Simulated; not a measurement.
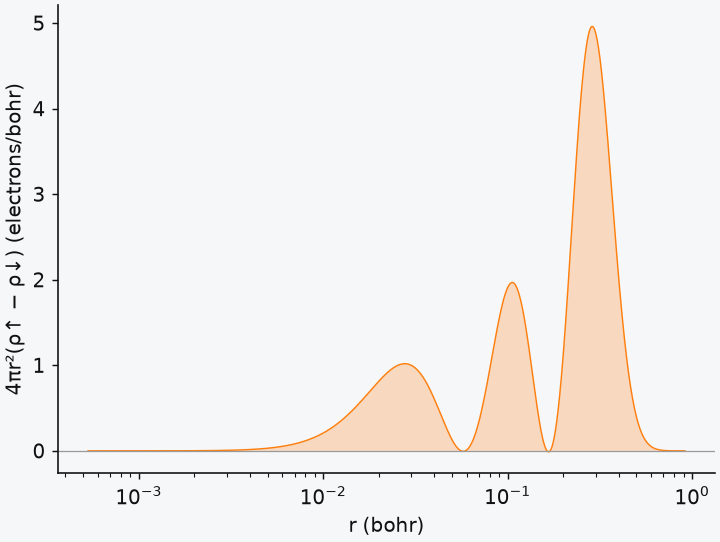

The americium ion Am⁶⁰⁺ in the configuration [Ar] 3d10 4s2 4p5 (high spin). Method: scalar-relativistic Kohn-Sham, PBE, spin-polarised, spherical densities, point nucleus; computed with the in-house radial solver.

The plot shows the radial spin density.

Question: What does the plot show?

Answer: The curve integrates to 1 unpaired electron, held by 4p (+1). Its largest value, 4.96 electrons/bohr, lies near r = 0.29 bohr. Regions of the opposite sign are negligible.

The run behind this needed 0.22 s on one thread (processor not recorded).
